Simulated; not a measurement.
# Dielectric response of RbBr (001) films, part 4 of 5

Aim: the electronic and static ε of rocksalt RbBr (001) from films of several thicknesses in a field.

Plane-wave DFT, PBE, built-in PAW (set soft_1); PAW set soft_1 (the session's first sound run).

So far. Step 16 (Relaxing in the field, 10 atoms, units 5, field -0.05 …): The dipole is -0.104 e·Å, and the gap on the mesh 4.180 eV. Step 17 (Response with the atoms relaxed, 10 atoms, units 5): The induced dipole is that of a conductor 15.80 Å thick.

## 18. Relaxing the film, 16 atoms, units 8

This step: plane-wave DFT, PBE, built-in PAW (set soft_1); PAW set soft_1.

System of this step: RbBr (001), 8 units. The cell holds 16 atoms: 8 Rb and 8 Br. Cell: a = 4.872 Å, b = 4.872 Å, c = 42.115 Å, α = 90.0°, β = 90.0°, γ = 90.0°. It derives from RbBr (rocksalt RbBr). Vacuum lies along c.

The next thickness, treated alike, so that differences show the interior and the faces cancel.

input.yaml

```yaml
crystal:
  lattice:
    - [4.87196572, 0.0, 0.0]
    - [0.0, 4.87196572, 0.0]
    - [0.0, 0.0, 42.115]
  atoms:
    - { symbol: Rb, position: [0.5, 0.5, 0.2137005817] }
    - { symbol: Br, position: [0.0, 0.0, 0.2137005817] }
    - { symbol: Rb, position: [0.0, 0.0, 0.2955004155] }
    - { symbol: Br, position: [0.5, 0.5, 0.2955004155] }
    - { symbol: Rb, position: [0.5, 0.5, 0.3773002493] }
    - { symbol: Br, position: [0.0, 0.0, 0.3773002493] }
    - { symbol: Rb, position: [0.0, 0.0, 0.4591000831] }
    - { symbol: Br, position: [0.5, 0.5, 0.4591000831] }
    - { symbol: Rb, position: [0.5, 0.5, 0.5408999169] }
    - { symbol: Br, position: [0.0, 0.0, 0.5408999169] }
    - { symbol: Rb, position: [0.0, 0.0, 0.6226997507] }
    - { symbol: Br, position: [0.5, 0.5, 0.6226997507] }
    - { symbol: Rb, position: [0.5, 0.5, 0.7044995845] }
    - { symbol: Br, position: [0.0, 0.0, 0.7044995845] }
    - { symbol: Rb, position: [0.0, 0.0, 0.7862994183] }
    - { symbol: Br, position: [0.5, 0.5, 0.7862994183] }
kpoints:
  mp_grid: { grid: [6, 6, 1] }
hamiltonian:
  xc: pbe
  pseudopotentials: { kind: paw, paw: { folder: soft_1 } }
scf:
  occupations: { method: fixed }
  convergence: { dr2_threshold: 1.0e-09 }
efield:
  axis: 3
  dipole_correction: true
  ramp_position: 0.97
  ramp_width: 0.06
relax:
  f_tol: 0.003
  max_steps: 100
output:
  write_potential: true
  write_density: true
  volumetric_format: npy
```

On the command line:

```bash
$ dft run input.yaml --threads 4 --pin off --max-ram 8192MiB --backend cpu --events-out ev --progress --plain --runs-dir out
```

Numbers of over 12 decimals in the logs are rounded to 6 here.

Output:

```text
[...]
Crystal: 16 atoms, lattice volume = 999.644 Å³
Basis set: ecut = 420 eV, 19513 PW (Γ), exchange–correlation on 72×72×576 points (8 copies of the dense FFT grid, shifted against one another)
Bands: 80, of which v1, the nominal top of the filled ones, is band 64 counted from 1 (63 counted from 0)
Symmetry: 8 space group operations
k-points: 10 of 36
[...]
- { symbol: Rb, position: [0.5, 0.5, 0.541924] }
    - { symbol: Br, position: [0, 0.0, 0.541891] }
    - { symbol: Rb, position: [0, 0.0, 0.625677] }
    - { symbol: Br, position: [0.5, 0.5, 0.625757] }
    - { symbol: Rb, position: [0.5, 0.5, 0.709746] }
    - { symbol: Br, position: [0, 0.0, 0.709463] }
    - { symbol: Rb, position: [0, 0.0, 0.792176] }
    - { symbol: Br, position: [0.5, 0.5, 0.793326] }
[key lines of the parts left out:]
SCF converged after 6 iterations
Free energy (F): -48432.510103 eV
Fermi energy:    -1.213389 eV
Dipole field:    D = -0.000000 V/Å  (p = -0.000000 e·Å, saw-weighted, corrected)
Work function:   Φ+ = 5.8310 eV   Φ− = 5.8311 eV
```

It took 1.8 min on 4 threads of Arm Neoverse V1, shared host; peak memory 1.9 GiB; 7.2 min of CPU time.

Step by step:

```csv
step,energy less that of the first step (eV),largest force component (eV/Å)
1,0.0000,0.0770
2,-0.0173,0.0346
3,-0.0282,0.0145
4,-0.0281,0.0197
5,-0.0285,0.0010
6,-0.0286,0.0004
```

Relaxation step 4 was tried and not accepted.

Forces are held to the 8 operations that the run works with; a distortion that breaks them can't arise in this run.

The atoms that moved most (Å):

```csv
atom,dx,dy,dz,length
Br2,0.000,0.000,-0.296,0.296
Br16,0.000,0.000,0.296,0.296
Rb15,0.000,0.000,0.248,0.248
Rb1,0.000,0.000,-0.248,0.248
Rb13,0.000,0.000,0.221,0.221
Rb3,0.000,0.000,-0.221,0.221
Br4,0.000,0.000,-0.209,0.209
Br14,0.000,0.000,0.209,0.209
```

The electron's electrostatic potential energy less the highest filled level oscillates, so the rows of the table below give means over windows of 3.51 Å about each position, cut where the curve ends. Its maxima inside the range that stand out by 2 % of the span (Å: eV): 10.5: 0.366, 14.0: 0.555, 17.5: 0.528, 21.1: 0.535, 24.6: 0.528, 28.1: 0.555, 31.6: 0.366. Its minima: 9.1: 0.153, 12.1: 0.138, 15.8: 0.149, 19.3: 0.146, 22.8: 0.146, 26.3: 0.149, 30.0: 0.138, 33.0: 0.153.

Running mean over 3.445 Å of the planar mean; the ramp of the sawtooth is left out. The electron's electrostatic potential energy less the highest filled level by z; means over each step:

```csv
z (Å),electron's electrostatic potential energy less the highest filled level (eV)
5.26,5.48
8.77,0.511
12.28,0.249
15.79,0.276
19.30,0.271
22.81,0.271
26.32,0.276
29.83,0.249
33.34,0.515
36.85,5.48
```

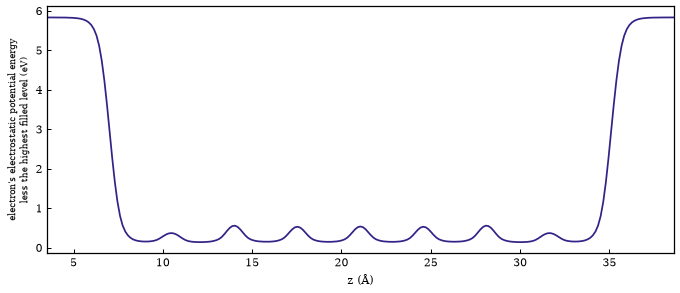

Electron's electrostatic potential energy less the highest filled level, plotted against z.

The relaxation took 6 steps and lowered the energy by 0.029 eV; the largest force on the free atoms ends at 3.6e-4 eV/Å.

The gap is 4.22 eV, with the valence edge 5.83 eV and the conduction edge 1.61 eV under the upper vacuum level.

## 19. The series together

Times are for 4 threads of Arm Neoverse V1, shared host. The series side by side:

```csv
no.,units,gap by band count (eV),"ionisation energy, upper face (eV)","electron affinity, upper face (eV)",time,memory (GiB)
1,3,4.252,5.815,1.562,14 s,0.82
2,5,4.237,5.829,1.592,35 s,1.2
3,8,4.220,5.831,1.611,1.8 min,1.9
```

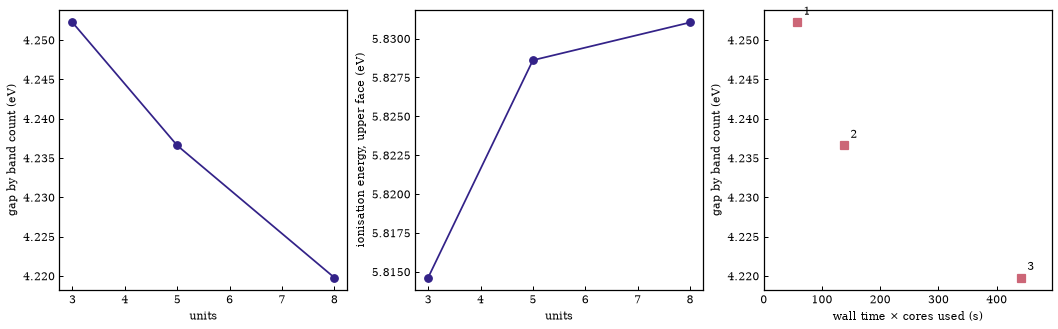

The series as plots; the last panel sets the first result against cost, with the runs numbered as in the table.

The valence density, planar mean (3) oscillates, so the rows of the table below give means over windows of 2 Å about each position, cut where the curve ends. Its maxima inside the range that stand out by 2 % of the span (Å: e/Å³): 9.0: 0.412, 12.4: 0.411, 15.9: 0.412. Its minima: 10.6: 0.0210, 14.2: 0.0210.

The runs together. Valence density, planar mean against z; means over each step:

```csv
z (Å),3 (e/Å³),5 (e/Å³),8 (e/Å³)
4,4.2e-6,5.3e-6,7.6e-6
6,0.00103,0.00132,0.00195
8,0.179,0.196,0.220
10,0.161,0.146,0.122
12,0.271,0.281,0.294
14,0.0827,0.0750,0.0715
16,0.302,0.300,0.293
18,0.0147,0.0973,0.117
20,4.8e-5,0.250,0.227
22,0,0.187,0.206
24,0,0.172,0.153
```

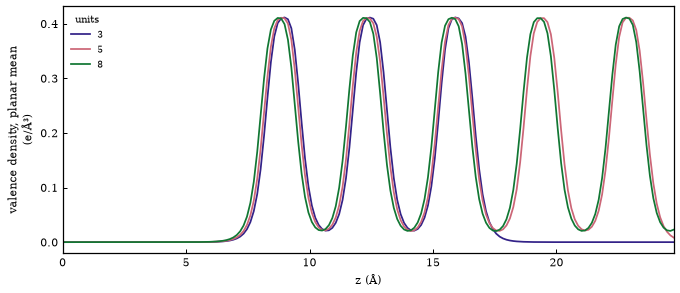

Valence density, planar mean against z.

## 20. Single point on the relaxed film, 16 atoms, units 8

The next thickness, treated alike, so that differences show the interior and the faces cancel.

input.yaml

```yaml
crystal:
  lattice:
    - [4.87196572, 0.0, 0.0]
    - [0.0, 4.87196572, 0.0]
    - [0.0, 0.0, 42.115]
  atoms:
    - { symbol: Rb, position: [0.5, 0.5, 0.207823637] }
    - { symbol: Br, position: [0.0, 0.0, 0.2066743642] }
    - { symbol: Rb, position: [0.0, 0.0, 0.2902540745] }
    - { symbol: Br, position: [0.5, 0.5, 0.2905368985] }
    - { symbol: Rb, position: [0.5, 0.5, 0.3743234132] }
    - { symbol: Br, position: [0.0, 0.0, 0.3742430041] }
    - { symbol: Rb, position: [0.0, 0.0, 0.4580759701] }
    - { symbol: Br, position: [0.5, 0.5, 0.4581087573] }
    - { symbol: Rb, position: [0.5, 0.5, 0.5419240298] }
    - { symbol: Br, position: [0.0, 0.0, 0.5418912409] }
    - { symbol: Rb, position: [0.0, 0.0, 0.6256765867] }
    - { symbol: Br, position: [0.5, 0.5, 0.625756997] }
    - { symbol: Rb, position: [0.5, 0.5, 0.7097459261] }
    - { symbol: Br, position: [0.0, 0.0, 0.7094631011] }
    - { symbol: Rb, position: [0.0, 0.0, 0.7921763642] }
    - { symbol: Br, position: [0.5, 0.5, 0.7933256353] }
kpoints:
  mp_grid: { grid: [6, 6, 1] }
hamiltonian:
  xc: pbe
  pseudopotentials: { kind: paw, paw: { folder: soft_1 } }
scf:
  occupations: { method: fixed }
  convergence: { dr2_threshold: 1.0e-09 }
efield:
  axis: 3
  dipole_correction: true
  ramp_position: 0.97
  ramp_width: 0.06
output:
  eigenvalues: true
  dos: { projected: true, e_range: [-7, 7] }
  write_potential: true
  write_density: true
  volumetric_format: npy
checkpoint:
  write: end8.run
  compress: false
  write_wavefunctions: false
```

Output:

```text
[...]
Crystal: 16 atoms, lattice volume = 999.644 Å³
Basis set: ecut = 420 eV, 19513 PW (Γ)
Bands: 80, of which v1, the nominal top of the filled ones, is band 64 counted from 1 (63 counted from 0)
Symmetry: 8 space group operations
k-points: 10 of 36
[...]
k-point 1: bands = [... 60 lower, -1.3383, -1.3183, -1.2806, -1.2806, 3.3983, 3.4901, 3.7213, 4.0529, ... 12 higher]
  k-point 2: bands = [... 60 lower, -1.4084, -1.4084, -1.3732, -1.3685, 4.2267, 4.2524, 4.4816, 4.7412, ... 12 higher]
  k-point 9: bands = [... 60 lower, -1.4308, -1.4308, -1.3143, -1.3143, 4.4230, 4.4230, 4.6197, 4.6197, ... 12 higher]
[key lines of the parts left out:]
SCF converged after 9 iterations
Free energy (F): -48432.510276 eV
Fermi energy:    -1.213521 eV
Dipole field:    D = 0.000001 V/Å  (p = 0.000004 e·Å, saw-weighted, corrected)
Work function:   Φ+ = 5.8310 eV   Φ− = 5.8310 eV
```

It took 34 s on 4 threads; peak memory 2.1 GiB; 2.2 min of CPU time.

The electron's electrostatic potential energy less the highest filled level oscillates, so the rows of the table below give means over windows of 3.51 Å about each position, cut where the curve ends. Its maxima inside the range that stand out by 2 % of the span (Å: eV): 10.5: 0.366, 14.0: 0.555, 17.5: 0.528, 21.1: 0.535, 24.6: 0.528, 28.1: 0.555, 31.6: 0.366. Its minima: 9.1: 0.153, 12.1: 0.138, 15.8: 0.149, 19.3: 0.146, 22.8: 0.146, 26.3: 0.149, 30.0: 0.138, 33.0: 0.153.

Running mean over 3.445 Å of the planar mean; the ramp of the sawtooth is left out. The electron's electrostatic potential energy less the highest filled level by z; means over each step:

```csv
z (Å),electron's electrostatic potential energy less the highest filled level (eV)
5.26,5.48
8.77,0.511
12.28,0.249
15.79,0.276
19.30,0.272
22.81,0.272
26.32,0.276
29.83,0.249
33.34,0.515
36.85,5.48
```

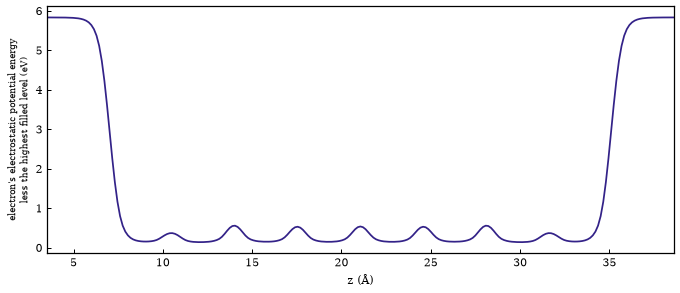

Electron's electrostatic potential energy less the highest filled level, plotted against z.

The gap is 4.22 eV, with the valence edge 5.83 eV and the conduction edge 1.61 eV under the upper vacuum level.

## 21. Single point, 16 atoms, units 8, field 0.1 V/Å

input.yaml: that of step 20 with these lines changed.

```diff
@@ -29,3 +29,3 @@
   occupations: { method: fixed }
-  convergence: { dr2_threshold: 1.0e-09 }
+  convergence: { dr2_threshold: 1.0e-10 }
 efield:
@@ -35,5 +35,4 @@
   ramp_width: 0.06
+  amplitude: 0.1
 output:
-  eigenvalues: true
-  dos: { projected: true, e_range: [-7, 7] }
   write_potential: true
@@ -41,5 +40 @@
   volumetric_format: npy
-checkpoint:
-  write: end8.run
-  compress: false
-  write_wavefunctions: false
```

Output:

```text
[...]
Crystal: 16 atoms, lattice volume = 999.644 Å³
Basis set: ecut = 420 eV, 19513 PW (Γ)
Bands: 80, of which v1, the nominal top of the filled ones, is band 64 counted from 1 (63 counted from 0)
Symmetry: 8 space group operations
k-points: 10 of 36
[...]
k-point 0: bands = [... 60 lower, -1.0168, -0.9016, -0.7227, -0.7227, 2.6395, 3.1316, 3.4627, 3.7482, ... 12 higher]
  k-point 1: bands = [... 60 lower, -1.0823, -0.9128, -0.8830, -0.7884, 2.9653, 3.4933, 3.8163, 4.0702, ... 12 higher]
  k-point 2: bands = [... 60 lower, -1.2078, -1.1522, -0.9141, -0.8945, 3.6546, 4.3090, 4.6079, 4.7958, ... 12 higher]
  k-point 9: bands = [... 60 lower, -1.2414, -0.9621, -0.9621, -0.8281, 4.2195, 4.2195, 4.6202, 4.6202, ... 12 higher]
[key lines of the parts left out:]
SCF converged after 11 iterations
Free energy (F): -48432.521426 eV
Fermi energy:    -0.722695 eV
Dipole field:    D = 0.040370 V/Å  (p = 0.223018 e·Å, saw-weighted, corrected)
```

Elapsed: 39 s, on 4 threads; peak memory 2.1 GiB.

The dipole is 0.223 e·Å, and the gap on the mesh 3.362 eV.

## 22. Single point, 16 atoms, units 8, field -0.1 V/Å

input.yaml: that of step 21 with these lines changed.

```diff
@@ -35,3 +35,3 @@
   ramp_width: 0.06
-  amplitude: 0.1
+  amplitude: -0.1
 output:
```

Output:

```text
[...]
Crystal: 16 atoms, lattice volume = 999.644 Å³
Basis set: ecut = 420 eV, 19513 PW (Γ)
Bands: 80, of which v1, the nominal top of the filled ones, is band 64 counted from 1 (63 counted from 0)
Symmetry: 8 space group operations
k-points: 10 of 36
[...]
k-point 0: bands = [... 60 lower, -1.0168, -0.9016, -0.7227, -0.7227, 2.6395, 3.1316, 3.4627, 3.7482, ... 12 higher]
  k-point 1: bands = [... 60 lower, -1.0823, -0.9128, -0.8830, -0.7883, 2.9653, 3.4933, 3.8163, 4.0702, ... 12 higher]
  k-point 2: bands = [... 60 lower, -1.2078, -1.1522, -0.9141, -0.8945, 3.6546, 4.3090, 4.6079, 4.7958, ... 12 higher]
  k-point 9: bands = [... 60 lower, -1.2414, -0.9621, -0.9621, -0.8281, 4.2195, 4.2195, 4.6202, 4.6202, ... 12 higher]
[key lines of the parts left out:]
SCF converged after 11 iterations
Free energy (F): -48432.521426 eV
Fermi energy:    -0.722695 eV
Dipole field:    D = -0.040370 V/Å  (p = -0.223018 e·Å, saw-weighted, corrected)
```

The job ended after 36 s (4 threads; peak memory 2 GiB).

The dipole is -0.223 e·Å, and the gap on the mesh 3.362 eV.

## 23. Response with the atoms held, 16 atoms, units 8

This step: plane-wave DFT, PBE, built-in PAW (set soft_1); response to a field along the normal, atoms held; PAW set soft_1.

Local field over the applied field, running mean. From the potentials at -0.1 and 0.1 V/Å; running mean over 3.445 Å, taken twice. Table of local field over applied field by z:

```csv
z (Å),local field over applied field
5.0,0.947
7.5,0.601
10.0,0.399
12.5,0.401
15.0,0.403
17.5,0.403
20.0,0.403
22.5,0.403
25.0,0.403
27.5,0.403
30.0,0.400
32.5,0.405
35.0,0.663
37.5,0.961
```

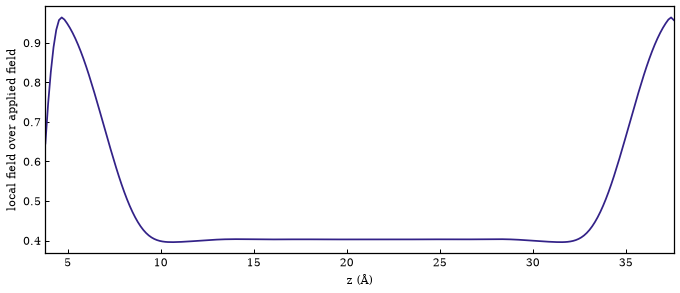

Local field over applied field against z.

The induced dipole is that of a conductor 17.00 Å thick.

## 24. Relaxing in the field, 16 atoms, units 8, field 0.05 V/Å

This step: plane-wave DFT, PBE, built-in PAW (set soft_1); PAW set soft_1.

The same pair of relaxations in the field for this thickness.

input.yaml: that of step 22 with these lines changed.

```diff
@@ -35,3 +35,6 @@
   ramp_width: 0.06
-  amplitude: -0.1
+  amplitude: 0.05
+relax:
+  f_tol: 0.0006
+  max_steps: 70
 output:
```

Output:

```text
[...]
Crystal: 16 atoms, lattice volume = 999.644 Å³
Basis set: ecut = 420 eV, 19513 PW (Γ), exchange–correlation on 72×72×576 points (8 copies of the dense FFT grid, shifted against one another)
Bands: 80, of which v1, the nominal top of the filled ones, is band 64 counted from 1 (63 counted from 0)
Symmetry: 8 space group operations
k-points: 10 of 36
[...]
- { symbol: Br, position: [0.5, 0.5, 0.457966] }
    - { symbol: Rb, position: [0.5, 0.5, 0.542074] }
    - { symbol: Br, position: [0, 0.0, 0.541761] }
    - { symbol: Rb, position: [0, 0.0, 0.625855] }
    - { symbol: Br, position: [0.5, 0.5, 0.625615] }
    - { symbol: Rb, position: [0.5, 0.5, 0.709877] }
    - { symbol: Br, position: [0, 0.0, 0.709400] }
    - { symbol: Rb, position: [0, 0.0, 0.792460] }
    - { symbol: Br, position: [0.5, 0.5, 0.793096] }
[key lines of the parts left out:]
SCF converged after 5 iterations
Free energy (F): -48432.514151 eV
Fermi energy:    -1.123848 eV
Dipole field:    D = 0.029314 V/Å  (p = 0.161942 e·Å, saw-weighted, corrected)
```

The job ended after 94 s (4 threads; peak memory 1.9 GiB).

The relaxation took 5 steps and lowered the energy by 0.0013 eV; the largest force on the free atoms ends at 4.3e-5 eV/Å.

The dipole is 0.162 e·Å, and the gap on the mesh 4.098 eV.

## 25. Field on, atoms free, 16 atoms, units 8, field -0.05 V/Å

The opposite sign, again from the field-free geometry; the difference of the two cancels what relaxes without a field.

input.yaml: that of step 24 with these lines changed.

```diff
@@ -35,3 +35,3 @@
   ramp_width: 0.06
-  amplitude: 0.05
+  amplitude: -0.05
 relax:
```

Output:

```text
[...]
Crystal: 16 atoms, lattice volume = 999.644 Å³
Basis set: ecut = 420 eV, 19513 PW (Γ), exchange–correlation on 72×72×576 points (8 copies of the dense FFT grid, shifted against one another)
Bands: 80, of which v1, the nominal top of the filled ones, is band 64 counted from 1 (63 counted from 0)
Symmetry: 8 space group operations
k-points: 10 of 36
[...]
- { symbol: Br, position: [0.5, 0.5, 0.458239] }
    - { symbol: Rb, position: [0.5, 0.5, 0.541783] }
    - { symbol: Br, position: [0, 0.0, 0.542034] }
    - { symbol: Rb, position: [0, 0.0, 0.625531] }
    - { symbol: Br, position: [0.5, 0.5, 0.625930] }
    - { symbol: Rb, position: [0.5, 0.5, 0.709660] }
    - { symbol: Br, position: [0, 0.0, 0.709581] }
    - { symbol: Rb, position: [0, 0.0, 0.791987] }
    - { symbol: Br, position: [0.5, 0.5, 0.793635] }
[key lines of the parts left out:]
SCF converged after 5 iterations
Free energy (F): -48432.514151 eV
Fermi energy:    -1.123847 eV
Dipole field:    D = -0.029314 V/Å  (p = -0.161942 e·Å, saw-weighted, corrected)
```

The job ended after 93 s (4 threads; peak memory 1.9 GiB; 6.1 min of CPU time).

The relaxation took 5 steps and lowered the energy by 0.0013 eV; the largest force on the free atoms ends at 4.3e-5 eV/Å.

The dipole is -0.162 e·Å, and the gap on the mesh 4.098 eV.

## 26. Response with the atoms relaxed, 16 atoms, units 8

This step: plane-wave DFT, PBE, built-in PAW (set soft_1); response to a field along the normal, atoms relaxed; PAW set soft_1.

Local field over the applied field, running mean. From the potentials at -0.05 and 0.05 V/Å; running mean over 3.445 Å, taken twice. Table of local field over applied field by z:

```csv
z (Å),local field over applied field
5.0,0.920
7.5,0.342
10.0,0.0702
12.5,0.206
15.0,0.166
17.5,0.149
20.0,0.166
22.5,0.164
25.0,0.146
27.5,0.170
30.0,0.188
32.5,0.0620
35.0,0.442
37.5,0.931
```

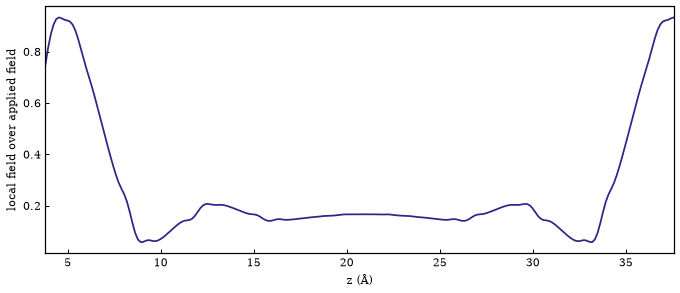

Local field over applied field against z.

The induced dipole is that of a conductor 24.69 Å thick.

## 27. Electronic ε from the series

This step: plane-wave DFT, PBE, built-in PAW (set soft_1); permittivity from the thickness series, atoms held; PAW set soft_1.

Each added layer adds t(1 − 1/ε) to the dipole term, so the slope against thickness gives ε without a choice of where the film ends.

Numbers from this step:

| Quantity | Value |
| --- | --- |
| slope | 0.5970 |
| intercept of the fit | 2.252 Å |
| ε of the interior | 2.481 |

Table of equivalent conductor thickness by distance between the outer atoms:

```csv
distance between the outer atoms (Å),equivalent conductor thickness (Å)
7.05,6.46
14.12,10.7
24.71,17.0
```

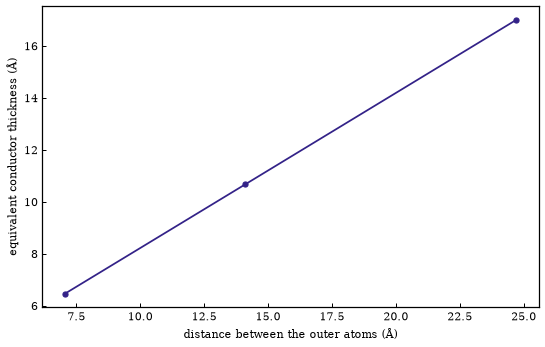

Equivalent conductor thickness, plotted against distance between the outer atoms.

By hand, from the thinnest and the thickest film: slope = (17.002 − 6.463) / (24.707 − 7.053) = 0.597, so ε = 1/(1 − 0.597) = 2.48.

(Part 4 of 5 ends here.)

[Logs are printed without paths, hosts, clocks, repeated set-up lines and the standing remarks that a program may print on its own settings, such as how far it seeks lower states.]

[Hosts, paths, dates, database ids (printed as entryN), source tags and the programs' standing remarks are cut or masked in the printed files.]

[Maps of the electrostatic potential energy from the program leave out the sawtooth potential of an applied field or a dipole correction, so their vacuum need not be flat; planar profiles and work functions include it.]
